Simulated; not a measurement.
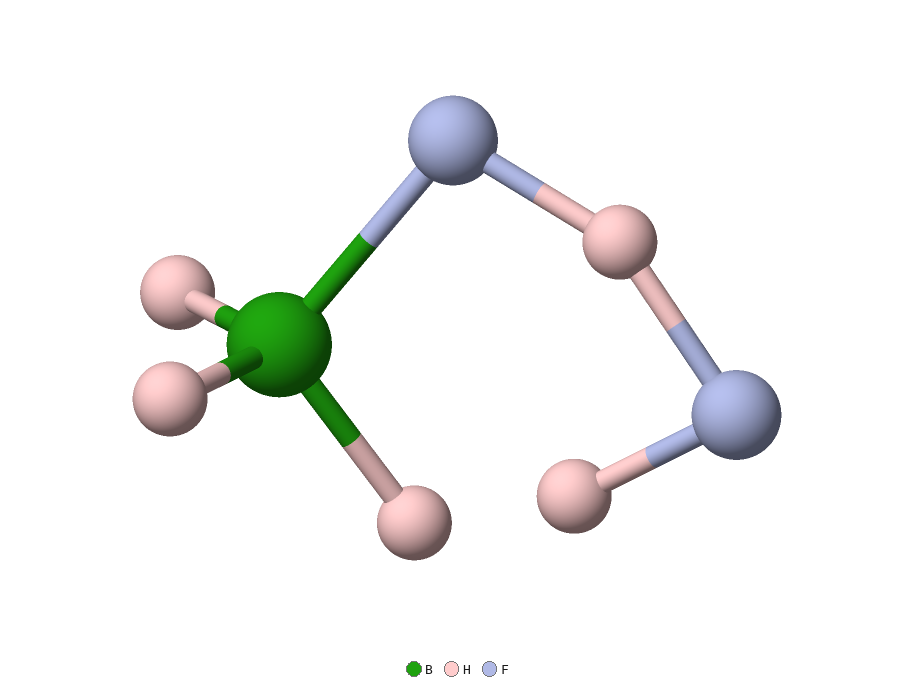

Sticks follow a distance rule. Harmonic vibrations computed with RKS PBE0-D4/def2-TZVP at a stationary point of the same level.

> Is this a minimum or a saddle point?

A first-order saddle point: one imaginary frequency, 1099i cm⁻¹.

> How many vibrational modes are there, and where do they lie?

18 modes: 1099i, 115, 492, 637, 781, 923, 935, 1030, 1121, 1149, 1177, 1275, 1640, 1765, 2061, 2164, 2591, 2682 cm⁻¹.

The PBE0-D4/def2-TZVP vibrational analysis behind this (8 atoms in its input) needed 40 s of wall time on 2 threads (processor not recorded). The program was a development build.
